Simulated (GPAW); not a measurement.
GaPH$_{4}$: atomisation calculation

- system: GaPH$_{4}$, SMILES [PH2][GaH2]
- method: PBEsol/plane waves, RKS, scalar-relativistic datasets (GPAW 26.7.0)

The geometry comes from this level: GFN2-xTB.

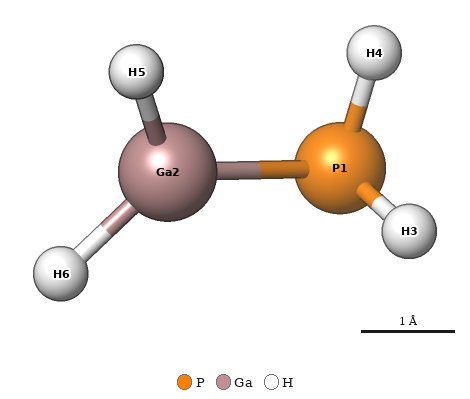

*The structure (ball-and-stick view, seen at a tilt; atoms are numbered from 1 in the order of the input). Sticks mark near contacts.*

Bond lengths as drawn: Ga–H 1.59 to 1.60 Å, Ga–P 2.33 Å and H–P 1.40 Å.

**Input (atomise.py)**
```python
from ase import Atoms
from ase.io import read
from gpaw import GPAW, PW, setup_paths
from gpaw.atom.configurations import parameters
from gpaw.atom.generator import Generator

mol = read('GaH4P.xyz')
mol.center(vacuum=4.5)

for symbol in ['Ga', 'H', 'P']:
    Generator(symbol, xcname='PBEsol', scalarrel=True, nofiles=True, txt=None).run(**parameters[symbol])
setup_paths.insert(0, '.')

calculator = GPAW(mode=PW(600), xc='PBEsol', maxiter=120, symmetry='off', txt='-')
mol.calc = calculator

xcs = ['GGA_X_B88+GGA_C_P86', 'M06-L', 'HCTH407', 'RPBE', 'PBE', 'GGA_XC_B97_D', 'GGA_X_OPTX+GGA_C_LYP', 'revTPSS']
e = mol.get_potential_energy()
e_mol = {'PBEsol': e}
for xc in xcs:
    e_mol[xc] = e + calculator.get_xc_difference(xc)

e_atom = {}
for symbol in sorted(set(mol.symbols)):
    atom = Atoms(symbol, cell=mol.cell, pbc=mol.pbc)
    atom.center()
    atom.calc = GPAW(mode={'name': 'pw', 'ecut': 600},
                     xc='PBEsol',
                     maxiter=150,
                     symmetry='off',
                     hund=True,
                     txt=f'{symbol}_atom.txt')
    e = atom.get_potential_energy()
    e_atom[symbol] = {'PBEsol': e}
    for xc in xcs:
        e_atom[symbol][xc] = e + atom.calc.get_xc_difference(xc)

atomisation = {xc: sum(e_atom[x][xc] for x in mol.symbols) - e_mol[xc] for xc in e_mol}
for xc, de in atomisation.items():
    print(f'{xc:32} {de:9.3f} eV')
```

**File GaH4P.xyz**
```
6

P     -0.669110    -1.333910     0.250930
Ga    -0.065680     0.909150     0.060020
H      0.593750    -1.624770     0.792310
H     -0.203860    -1.564710    -1.052890
H      0.702380     1.562830    -1.180390
H     -0.357480     2.051420     1.130020
```

Hardware: 1 thread of AMD EPYC (Zen 3), 189 GiB of memory available, shared host.

Run as:
```bash
OMP_NUM_THREADS=1 python atomise.py
```

**Log**
```
__  _  _
 | _ |_)|_||  |
 |__||  | ||/\| - 26.7.0

units:  Angstrom and eV
cores:  1
OpenMP: False

Versions:
  Python: 3.12.14
  ASE:    3.29.0
  Numpy:  2.5.5
  Scipy:  1.18.1
  Libxc:  7.0.0

Input parameters:
  mode=PW(ecut=600.0),
  maxiter=120,
  symmetry=Symmetry(point_group=False, time_reversal=False),
  xc=XC(name='PBEsol')

Diagonalizing LCAO Hamiltonian
Converting LCAO to pw mode
         .------------------------.
        /|                        |
       / |                        |
      /  |                        |
     /   |                        |
    /    |                        |
   /     |                        |
  /      |                        |
 *       |        H               |
 |       |                        |
 |       |        Ga              |
 |       |        H               |
 |       |     P    H             |
 |       |      H                 |
 |       .------------------------.
 |      /                        /
 |     /                        /
 |    /                        /
 |   /                        /
 |  /                        /
 | /                        /
 |/                        /
 *------------------------*

Atoms  # Å, Bohr magnetons
|   | symbol |        x |        y |        z |    initial magnetic moments |
|---|--------|----------|----------|----------|-----------------------------|
| 0 |      P | 4.500000 | 4.790860 | 5.931320 | ( 0.0000,  0.0000,  0.0000) |
| 1 |     Ga | 5.103430 | 7.033920 | 5.740410 | ( 0.0000,  0.0000,  0.0000) |
| 2 |      H | 5.762860 | 4.500000 | 6.472700 | ( 0.0000,  0.0000,  0.0000) |
| 3 |      H | 4.965250 | 4.560060 | 4.627500 | ( 0.0000,  0.0000,  0.0000) |
| 4 |      H | 5.871490 | 7.687600 | 4.500000 | ( 0.0000,  0.0000,  0.0000) |
| 5 |      H | 4.811630 | 8.176190 | 6.810410 | ( 0.0000,  0.0000,  0.0000) |

Unit cell  # Å
| periodic |         x |         y |         z |   lengths |    angles |
|----------|-----------|-----------|-----------|-----------|-----------|
|       no | 10.371490 |  0.000000 |  0.000000 | 10.371490 | 90.000000 |
|       no |  0.000000 | 12.676190 |  0.000000 | 12.676190 | 90.000000 |
|       no |  0.000000 |  0.000000 | 11.310410 | 11.310410 | 90.000000 |

Number of symmetries: 1
Symmetry operations  # r_c * U_cc + t_c -> r_c
|   | kind |            matrix            |
|---|------|------------------------------|
| 0 |  E   |  1, 0, 0,  0, 1, 0,  0, 0, 1 |

BZ-sampling:
  Number of BZ points: 1
  Number of IBZ points: 1

  Monkhorst-Pack size: [1, 1, 1]
  Monkhorst-Pack shift: [0, 0, 0]

K-points  # in reciprocal-cell coordinates
|   |                                coordinates |     weight |
|---|--------------------------------------------|------------|
| 0 | (  0.00000000,   0.00000000,   0.00000000) | 1.00000000 |

Plane wave coefficients: 24836
Cutoff: 600.0 eV

Spin-components: 1 (collinear spins)
Bands:           12
Projectors:      22
Spin-degeneracy: 2
Datatype:        float64

  Storage: CPU
  Wave functions: 4_768_512 bytes (4_768_512 per core)
  Projectors: 11_126_528 bytes (11_126_528 per core)

Parallelization:
  kpt:    1
  domain: 1
  band:   1

Density:
  Valence electrons: 12.0
  Components: 1
  Grid points: [60 72 64]
  Charge: 0.0  # |e|

Potential:
  Grid points: [60 72 64]

species:
  P:
    name:    Phosphorus
    Z:       15.0
    valence: 5
    core:    10
    charge:  0.0  # [|e|]
    file:    P.PBEsol
    compensation charges:
      type: gauss
      rc: 0.30  # [Å]
      lmax: 2
    cutoffs:
      filter: 1.69  # [Å]
      core: 1.81  # [Å]
    projectors
    | kind |    occ | energy [eV] | rcut [Å] |
    |------|--------|-------------|----------|
    |   3s |  2.000 |     -13.916 |    0.953 |
    |   3p |  3.000 |      -5.479 |    0.953 |
    |    s |        |      13.296 |    0.953 |
    |    p |        |      21.732 |    0.953 |
    |    d |        |       0.000 |    0.953 |

    Using partial waves for P as LCAO basis

  Ga:
    name:    Gallium
    Z:       31.0
    valence: 3
    core:    28
    charge:  0.0  # [|e|]
    file:    Ga.PBEsol
    compensation charges:
      type: gauss
      rc: 0.37  # [Å]
      lmax: 2
    cutoffs:
      filter: 2.06  # [Å]
      core: 4.17  # [Å]
    projectors
    | kind |    occ | energy [eV] | rcut [Å] |
    |------|--------|-------------|----------|
    |   4s |  2.000 |      -8.959 |    1.164 |
    |   4p |  1.000 |      -2.572 |    1.164 |
    |    s |        |      18.252 |    1.164 |
    |    p |        |      24.640 |    1.164 |
    |    d |        |       0.000 |    1.164 |

    Using partial waves for Ga as LCAO basis

  H:
    name:    Hydrogen
    Z:       1.0
    valence: 1
    core:    0
    charge:  0.0  # [|e|]
    file:    H.PBEsol
    compensation charges:
      type: gauss
      rc: 0.15  # [Å]
      lmax: 2
    cutoffs:
      filter: 0.85  # [Å]
      core: 0.53  # [Å]
    projectors
    | kind |    occ | energy [eV] | rcut [Å] |
    |------|--------|-------------|----------|
    |   1s |  1.000 |      -6.334 |    0.476 |
    |    s |        |      20.878 |    0.476 |
    |    p |        |       0.000 |    0.476 |

    Using partial waves for H as LCAO basis

Reference energy: -62180.304788  # eV

eigensolver:
  PPCG
  Converge bands: occupied
  niter=2

density mixing:
  MSR1-Mixer
  Pratt-step length: 0.05
  Maximum mixing coefficient: 0.75
  Old densities: 10
  SVD Regularization: 0.005
  Good broyden scale: 1.0
  Trust region scale: 1.0
  Backstep threshold: 4.0
  History deletion threshold: 6.0
  Fourier metric: weight=20.0, sigma=0.015

occupation numbers:
  # Zero width

poisson solver:
  ecut: 4800.0  # eV

xc functional:
  name: PBEsol with 2 nearest neighbor stencil

Initialization done in: 6.834 s

convergence criteria:
- Maximum [total energy] change in last 3 cyles: 0.0005 eV / valence electron
- Maximum integral of absolute [dens]ity change: 0.0001 electrons / valence electron
- Maximum integral of absolute [eigenst]ate change: 4e-08 eV^2 / valence electron
maximum number of iterations: 120

SCF iterations
|iter     |     time |      energy | eigst |  dens |
|---------|----------|-------------|-------|-------|
|iter:   1| 00:00:07 |  -22.505415 | +0.43 |       |
|iter:   2| 00:00:10 |  -22.349236 | -1.19 | -0.60 |
|iter:   3| 00:00:14 |  -21.063756 | -1.11 | -0.63 |
|iter:   4| 00:00:17 |  -21.036307 | -2.27 | -1.25 |
|iter:   5| 00:00:20 |  -21.037241 | -3.26 | -1.67 |
|iter:   6| 00:00:24 |  -21.037778c| -4.04 | -2.07 |
|iter:   7| 00:00:27 |  -21.037829c| -4.96 | -2.63 |
|iter:   8| 00:00:30 |  -21.037836c| -5.78 | -3.14 |
|iter:   9| 00:00:34 |  -21.037837c| -6.64 | -3.86 |
|iter:  10| 00:00:37 |  -21.037837c| -7.53c| -4.44c|

Converged in 10 steps
SCF loop duration: 30.725 s (3.073 s/step)
Energy contributions relative to reference atoms: (reference = -62180.304788)

Energy contributions:
  Kinetic:          34.041042
  Coulomb:         -35.239932
  Zero:              0.011036
  External:          0.000000
  Xc:              -19.849982
  Entropy:           0.000000
  Spinorbit:         0.000000
  ----------------------------
  Free energy:     -21.037837
  Extrapolated:    -21.037837

dipole moment: (0.076741, -0.069576, -0.035124)  # |e|*Ang

Fermi level: -4.206
Eigenvalues  # (at kpt = [0.000, 0.000, 0.000])
| band index |      eig [eV] | occ [0-2] |
|------------|---------------|-----------|
|          0 |       -15.584 |     2.000 |
|          1 |       -10.664 |     2.000 |
|          2 |        -9.269 |     2.000 |
|          3 |        -7.590 |     2.000 |
|          4 |        -6.634 |     2.000 |
|          5 |        -6.103 |     2.000 |
|          6 |        -2.309 |     0.000 |
|          7 |        -0.742 |     0.000 |
|          8 |        -0.458 |     0.000 |
|          9 |        -0.152 |     0.000 |
|         10 |         0.460 |     0.000 |
|         11 |         0.926 |     0.000 |

Gap: 3.794 eV
Transition (v -> c):
  (s=0, k=0, n=5, [0.00, 0.00, 0.00]) -> (s=0, k=0, n=6, [0.00, 0.00, 0.00])
No difference between direct/indirect transitions
vacuum-level: 0.326  # V
PBEsol                              14.708 eV
GGA_X_B88+GGA_C_P86                 14.477 eV
M06-L                               14.207 eV
HCTH407                             13.711 eV
RPBE                                13.484 eV
PBE                                 13.950 eV
GGA_XC_B97_D                        14.126 eV
GGA_X_OPTX+GGA_C_LYP                13.845 eV
revTPSS                             14.696 eV
```

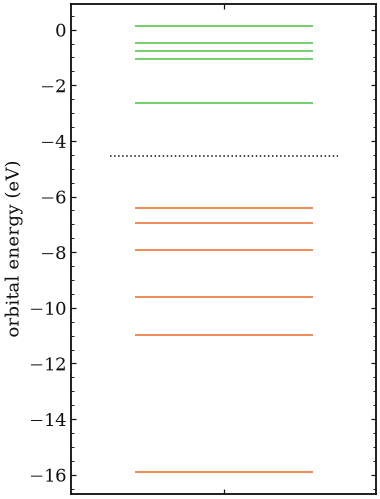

*Orbital energies near the frontier; the dotted line parts filled from empty levels, and levels within 0.02 eV of each other stand side by side.*

Highest filled −6.43 eV, lowest empty −2.63 eV, 3.80 eV apart.

**Key numbers**

- outcome: converged
- energy relative to the program's reference atoms: −21.0378 eV
- atomisation energy: 14.708 eV
- HOMO: −6.43 eV
- LUMO: −2.63 eV
- dipole moment: 0.53 D
- wall time: 5.6 min
- peak memory: 1.7 GiB

The record of the run, not the program, notes: datasets made with stock radii, not tested.
